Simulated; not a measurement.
# AlFH4O2: a reaction over two bond lengths

How does the energy of the system AlH₃O₂ + FH change over two coordinates at once? A grid of runs gives the map.

The runs use an electronic-structure code; RKS r2SCAN0-D4/def2-SVP.

## 1. Reference run: AlFH₄O₂, relaxed

input.yaml reads:

```yaml
crystal:
  periodic: [false, false, false]
  atoms:
    - { symbol: Al, position_ang: [-0.288345, -0.052458, -0.205] }
    - { symbol: H, position_ang: [1.478237, -0.74057, 0.433157] }
    - { symbol: O, position_ang: [-0.283269, 0.509155, -1.808157] }
    - { symbol: O, position_ang: [-1.646309, -0.87281, 0.403734] }
    - { symbol: H, position_ang: [1.305494, 0.123482, 0.868724] }
    - { symbol: F, position_ang: [0.749575, 1.150662, 1.181581] }
    - { symbol: H, position_ang: [0.455225, 0.990747, -2.208798] }
    - { symbol: H, position_ang: [-1.770509, -1.108308, 1.334858] }
basis:
  gaussian: { orbitals: def2-SVP }
hamiltonian:
  xc: { name: r2SCAN0 }
  dispersion: d4
output:
  forces: true
relax:
  f_tol: 0.02
  max_steps: 120
  constraints:
    - { distance: [0, 5] }
    - { distance: [1, 4] }
    - { distance: [0, 1] }
    - { distance: [4, 5] }
  escape_saddle: false
```

On the command line:

```
> dft run input.yaml --threads 1 --pin off --max-ram 2560MiB --backend cpu --events-out ev --progress --plain --runs-dir out
```

Output (excerpt; [...] marks lines left out):

```text
Warning: RAYON_NUM_THREADS=1 ignored (pool sized by the plan → 1); use --threads N
[...]
Functional definition: r2SCAN0
[...]
807 factors; integrals over basis functions are off by at most 2.8e-4 eV
[...]
mean field -13463.07295625 eV, -494.7588055435 hartree, gradient 8.3e-6 eV, S^2 0.000000; 0 other end points of the search recorded, 0 dependent functions left out
[...]
reference -13463.07296548 eV, -494.7588058829 hartree; 21, 21 occupied and 59, 59 virtual orbitals, 807 factors
relax step   1: F+E_penalty+E_count = -13463.10560151 eV  Δ(F+E_penalty+E_count) = +0.000e0 eV  max|allowed force component| = 7.664e-1 eV/Å  Δτ_max = 0.0000 Å  (25 SCF iters, accepted)
[...]
relax step   5: F+E_penalty+E_count = -13463.14943326 eV  Δ(F+E_penalty+E_count) = -2.771e-3 eV  max|allowed force component| = 7.076e-2 eV/Å  Δτ_max = 0.0362 Å  (26 SCF iters, accepted)
[...]
relax step   6: F+E_penalty+E_count = -13463.14997299 eV  Δ(F+E_penalty+E_count) = -5.397e-4 eV  max|allowed force component| = 4.256e-3 eV/Å  Δτ_max = 0.0194 Å  (27 SCF iters, accepted)
  distance Al 0 - F 5 held at 2.108882 Å   reaction = +2.2290e0 eV/Å
  distance H 1 - H 4 held at 0.982927 Å   reaction = -4.2148e-2 eV/Å
  distance Al 0 - H 1 held at 2.000389 Å   reaction = +9.8933e-1 eV/Å
  distance H 4 - F 5 held at 1.209142 Å   reaction = -5.2036e-1 eV/Å
807 factors; integrals over basis functions are off by at most 2.8e-4 eV
[...]
mean field -13463.11716475 eV, -494.7604301760 hartree, gradient 9.3e-6 eV, S^2 0.000000; 1 other end points of the search recorded, 0 dependent functions left out
[...]
reference -13463.11717403 eV, -494.7604305169 hartree; 21, 21 occupied and 59, 59 virtual orbitals, 807 factors
Total energy: -13463.14998227 eV, -494.7616361975 hartree
Atom 0 at    -0.290741    -0.048436    -0.209176 Å, force     1.973028     0.926838     1.785871 eV/Å
Atom 1 at     1.463600    -0.751217     0.446521 Å, force    -0.859632     0.309459    -0.341038 eV/Å
Atom 2 at    -0.238041     0.500736    -1.784600 Å, force    -0.002613    -0.003317     0.002291 eV/Å
Atom 3 at    -1.610148    -0.844408     0.432874 Å, force     0.001883     0.002536    -0.004256 eV/Å
Atom 4 at     1.298028     0.117857     0.874820 Å, force     0.225934    -0.409343    -0.110534 eV/Å
Atom 5 at     0.753578     1.155918     1.171516 Å, force    -1.335469    -0.824823    -1.330030 eV/Å
Atom 6 at     0.418064     1.008374    -2.250578 Å, force    -0.002770    -0.000820     0.000677 eV/Å
Atom 7 at    -1.794241    -1.138922     1.318721 Å, force    -0.000361    -0.000529    -0.002981 eV/Å
Dipole moment:     0.144065    -0.118589     0.015620 e Å
```

Wall time 30 s (1 thread of Arm Neoverse V1, shared host); peak memory 0.17 GiB.

Step by step:

```
step  energy from step 1 (eV)  largest force component (eV/Å)
   1                   0.0000                          0.7664
   2                  -0.0253                          0.3930
   3                  -0.0351                          0.1233
   4                  -0.0411                          0.0891
   5                  -0.0438                          0.0708
   6                  -0.0444                          0.0043
```

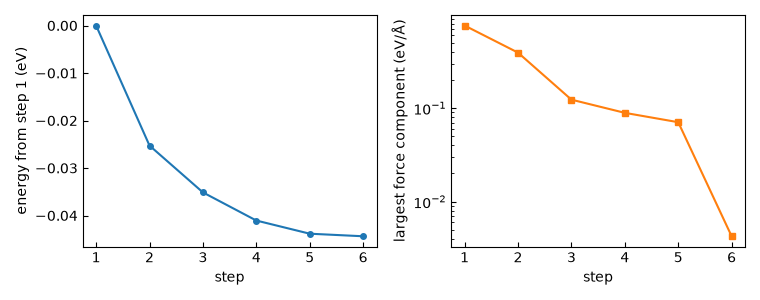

Energy and force, step by step.

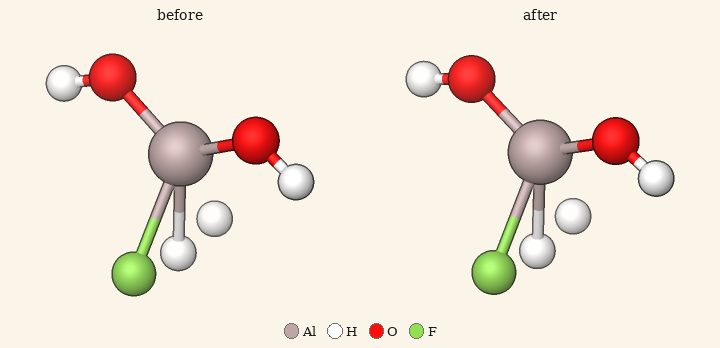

Before and after, at one scale.

Close pairs (by a distance rule), those that changed most:

```
  bond  before (Å)  after (Å)  change (Å)
Al1–O4       1.699      1.669      -0.030
Al1–O3       1.699      1.669      -0.029
 O4–H8       0.968      0.952      -0.017
 O3–H7       0.968      0.951      -0.017
Al1–H5       1.930      1.931      +0.001
Al1–F6       2.109      2.109      +0.000
```

## 2. Setting up the map

The axes are (1) distance Al1–F6 (bond that forms): 9 values from 1.629 to 3.129 Å; (2) distance Al1–H2 (bond that breaks): 9 values from 1.368 to 3.168 Å.

Relaxed at each point: all other coordinates. Energies count from a guessed transition structure relaxed with its forming and breaking bonds held. Points are written as (first, second).

Of the runs on the grid, 3 are shown in the steps below; the others differ only in the two coordinates.

## 3. Point (2.898 Å, 3.168 Å)

input.yaml reads:

```yaml
crystal:
  periodic: [false, false, false]
  atoms:
    - { symbol: Al, position_ang: [-0.750451, 0.0607, -0.428154] }
    - { symbol: H, position_ang: [2.038999, -0.926817, 0.703218] }
    - { symbol: O, position_ang: [-0.413152, 0.506722, -1.987424] }
    - { symbol: O, position_ang: [-1.856806, -0.90095, 0.343364] }
    - { symbol: H, position_ang: [1.771871, -0.258817, 0.941189] }
    - { symbol: F, position_ang: [0.914427, 1.489, 1.465664] }
    - { symbol: H, position_ang: [0.259894, 1.0996, -2.314683] }
    - { symbol: H, position_ang: [-1.964688, -1.06954, 1.276923] }
basis:
  gaussian: { orbitals: def2-SVP }
hamiltonian:
  xc: { name: r2SCAN0 }
  dispersion: d4
output:
  forces: true
relax:
  f_tol: 0.02
  max_steps: 50
  escape_saddle: false
  constraints: [{ distance: [0, 5] }, { distance: [0, 1] }]
scf:
  lower_state_search: "off"
```

On the command line:

```
> dft run input.yaml --threads 1 --pin off --max-ram 2560MiB --backend cpu --events-out ev --progress --plain --runs-dir out
```

Output:

```text
Warning: RAYON_NUM_THREADS=1 ignored (pool sized by the plan → 1); use --threads N
The last accepted step is kept in <dir> (removed where the run ends without a failure and the disk answers)
Engine: dft, aarch64-unknown-linux-gnu
[... 1 set-up line as earlier in the session ...]
  parameter a = 0.25
  parameter k0 = 0.174
  parameter k1 = 0.065
  parameter a1 = 4.9479
  exchange = (1 - a)*r2scan_x(k0 = k0, k1 = k1, a1 = a1) + a*exact_x
  correlation = r2scan_c
these checks for a lower state are left out or cut short: stability, starts, cluster_reference, orbital_swaps, neighbouring_geometries, increment
801 factors; integrals over basis functions are off by at most 3.1e-4 eV
mean field evaluation 1: about -13448.9543 eV, gradient 7.8e1 eV
mean field evaluation 2: about -13343.7918 eV, gradient 2.1e2 eV
mean field evaluation 4: about -13459.8714 eV, gradient 8.5e0 eV
mean field evaluation 8: about -13460.0379 eV, gradient 3.1e-1 eV
mean field evaluation 16: about -13460.0552 eV, gradient 2.4e-5 eV
mean field -13460.05522348 eV, -494.6479059098 hartree, gradient 1.4e-6 eV, S^2 0.000000; 0 other end points of the search recorded, 0 dependent functions left out
the calculation of the forces begins
reference -13460.05523325 eV, -494.6479062688 hartree; 21, 21 occupied and 59, 59 virtual orbitals, 801 factors
relax step   1: F+E_penalty+E_count = -13460.08687818 eV  Δ(F+E_penalty+E_count) = +0.000e0 eV  max|allowed force component| = 5.243e-1 eV/Å  Δτ_max = 0.0000 Å  (17 SCF iters, accepted)
  distance Al 0 - F 5 held at 2.898000 Å   reaction = +3.0500e0 eV/Å
  distance Al 0 - H 1 held at 3.168000 Å   reaction = -4.1453e-2 eV/Å
these checks for a lower state are left out or cut short: stability, starts, cluster_reference, orbital_swaps, neighbouring_geometries, increment
801 factors; integrals over basis functions are off by at most 3.3e-4 eV
mean field -13459.80301657 eV, -494.6386374767 hartree, gradient 1.6e-6 eV, S^2 0.000000; 0 other end points of the search recorded, 0 dependent functions left out
the calculation of the forces begins
reference -13459.80302600 eV, -494.6386378235 hartree; 21, 21 occupied and 59, 59 virtual orbitals, 801 factors
relax step   2: F+E_penalty+E_count = -13459.83479607 eV  Δ(F+E_penalty+E_count) = +2.521e-1 eV  max|allowed force component| = 1.649e0 eV/Å  Δτ_max = 0.1957 Å  (25 SCF iters, rejected (line search))
  distance Al 0 - F 5 held at 2.898000 Å   reaction = +2.4631e0 eV/Å
  distance Al 0 - H 1 held at 3.168000 Å   reaction = +5.5957e-1 eV/Å
these checks for a lower state are left out or cut short: stability, starts, cluster_reference, orbital_swaps, neighbouring_geometries, increment
801 factors; integrals over basis functions are off by at most 3.2e-4 eV
mean field evaluation 32: about -13460.0243 eV, gradient 2.7e-3 eV
mean field -13460.02427499 eV, -494.6467685736 hartree, gradient 4.1e-6 eV, S^2 0.000000; 0 other end points of the search recorded, 0 dependent functions left out
the calculation of the forces begins
reference -13460.02428463 eV, -494.6467689281 hartree; 21, 21 occupied and 59, 59 virtual orbitals, 801 factors
relax step   3: F+E_penalty+E_count = -13460.05603518 eV  Δ(F+E_penalty+E_count) = +3.084e-2 eV  max|allowed force component| = 4.646e-1 eV/Å  Δτ_max = 0.0955 Å  (20 SCF iters, rejected (line search))
  distance Al 0 - F 5 held at 2.898000 Å   reaction = +2.8553e0 eV/Å
  distance Al 0 - H 1 held at 3.168000 Å   reaction = +2.9818e-1 eV/Å
these checks for a lower state are left out or cut short: stability, starts, cluster_reference, orbital_swaps, neighbouring_geometries, increment
801 factors; integrals over basis functions are off by at most 3.1e-4 eV
mean field -13460.06599171 eV, -494.6483016351 hartree, gradient 2.9e-6 eV, S^2 0.000000; 0 other end points of the search recorded, 0 dependent functions left out
the calculation of the forces begins
reference -13460.06600148 eV, -494.6483019941 hartree; 21, 21 occupied and 59, 59 virtual orbitals, 801 factors
relax step   4: F+E_penalty+E_count = -13460.09766901 eV  Δ(F+E_penalty+E_count) = -1.079e-2 eV  max|allowed force component| = 8.408e-2 eV/Å  Δτ_max = 0.0401 Å  (21 SCF iters, accepted)
  distance Al 0 - F 5 held at 2.898000 Å   reaction = +2.9781e0 eV/Å
  distance Al 0 - H 1 held at 3.168000 Å   reaction = +1.7106e-1 eV/Å
these checks for a lower state are left out or cut short: stability, starts, cluster_reference, orbital_swaps, neighbouring_geometries, increment
801 factors; integrals over basis functions are off by at most 3.1e-4 eV
mean field -13460.06647830 eV, -494.6483195168 hartree, gradient 3.0e-6 eV, S^2 0.000000; 0 other end points of the search recorded, 0 dependent functions left out
the calculation of the forces begins
reference -13460.06648807 eV, -494.6483198760 hartree; 21, 21 occupied and 59, 59 virtual orbitals, 801 factors
relax step   5: F+E_penalty+E_count = -13460.09814890 eV  Δ(F+E_penalty+E_count) = -4.799e-4 eV  max|allowed force component| = 9.389e-2 eV/Å  Δτ_max = 0.0102 Å  (15 SCF iters, accepted)
  distance Al 0 - F 5 held at 2.898000 Å   reaction = +2.9709e0 eV/Å
  distance Al 0 - H 1 held at 3.168000 Å   reaction = +1.7294e-1 eV/Å
these checks for a lower state are left out or cut short: stability, starts, cluster_reference, orbital_swaps, neighbouring_geometries, increment
801 factors; integrals over basis functions are off by at most 2.9e-4 eV
mean field -13460.06717417 eV, -494.6483450894 hartree, gradient 2.8e-6 eV, S^2 0.000000; 0 other end points of the search recorded, 0 dependent functions left out
the calculation of the forces begins
reference -13460.06718395 eV, -494.6483454490 hartree; 21, 21 occupied and 59, 59 virtual orbitals, 801 factors
relax step   6: F+E_penalty+E_count = -13460.09882469 eV  Δ(F+E_penalty+E_count) = -6.758e-4 eV  max|allowed force component| = 2.693e-2 eV/Å  Δτ_max = 0.0305 Å  (21 SCF iters, accepted)
  distance Al 0 - F 5 held at 2.898000 Å   reaction = +2.9495e0 eV/Å
  distance Al 0 - H 1 held at 3.168000 Å   reaction = +1.6551e-1 eV/Å
these checks for a lower state are left out or cut short: stability, starts, cluster_reference, orbital_swaps, neighbouring_geometries, increment
801 factors; integrals over basis functions are off by at most 2.9e-4 eV
mean field -13460.06735820 eV, -494.6483518525 hartree, gradient 2.9e-6 eV, S^2 0.000000; 0 other end points of the search recorded, 0 dependent functions left out
the calculation of the forces begins
reference -13460.06736798 eV, -494.6483522119 hartree; 21, 21 occupied and 59, 59 virtual orbitals, 801 factors
relax step   7: F+E_penalty+E_count = -13460.09900257 eV  Δ(F+E_penalty+E_count) = -1.779e-4 eV  max|allowed force component| = 3.958e-3 eV/Å  Δτ_max = 0.0080 Å  (21 SCF iters, accepted)
  distance Al 0 - F 5 held at 2.898000 Å   reaction = +2.9567e0 eV/Å
  distance Al 0 - H 1 held at 3.168000 Å   reaction = +1.5463e-1 eV/Å
Total energy: -13460.09901235 eV, -494.6495151210 hartree
Atom 0 at    -0.756915     0.082230    -0.419155 Å, force     1.900660     1.335497     1.983791 eV/Å
Atom 1 at     2.032654    -0.903928     0.713110 Å, force    -0.134041     0.048605    -0.053671 eV/Å
Atom 2 at    -0.430526     0.500392    -1.985289 Å, force    -0.001700    -0.002358    -0.000673 eV/Å
Atom 3 at    -1.862332    -0.895727     0.326374 Å, force    -0.000440    -0.001128    -0.002723 eV/Å
Atom 4 at     1.767829    -0.215587     0.964795 Å, force    -0.000561    -0.001368    -0.001173 eV/Å
Atom 5 at     0.970641     1.439624     1.470670 Å, force    -1.762046    -1.384401    -1.927502 eV/Å
Atom 6 at     0.249038     1.078458    -2.326774 Å, force     0.000481     0.003958    -0.001309 eV/Å
Atom 7 at    -1.970295    -1.085564     1.256366 Å, force    -0.002353     0.001196     0.003261 eV/Å
Dipole moment:    -0.685379    -0.412333    -0.673551 e Å
Checks for a lower state left out: stability, starts, cluster_reference, orbital_swaps, neighbouring_geometries, increment
```

Run time: 22 s. Hardware: 1 thread of Arm Neoverse V1, shared host; peak memory 0.14 GiB.

The steps of the relaxation: (the energy doesn't fall at every step)

| step | energy from step 1 (eV) | largest force component (eV/Å) |
| --- | --- | --- |
| 1 | 0.0000 | 0.5243 |
| 2 | 0.2521 | 1.6494 |
| 3 | 0.0308 | 0.4646 |
| 4 | -0.0108 | 0.0841 |
| 5 | -0.0113 | 0.0939 |
| 6 | -0.0119 | 0.0269 |
| 7 | -0.0121 | 0.0040 |

Distances of close pairs at the start and the end, largest changes first:

```csv
bond,before (Å),after (Å),change (Å)
H2–H5,0.758,0.779,+0.022
Al1–O4,1.657,1.654,-0.003
Al1–O3,1.657,1.654,-0.003
O4–H8,0.955,0.955,+0.001
O3–H7,0.955,0.955,+0.001
```

On the map this point reads 3.05 eV.

[end of part 1 of 2]
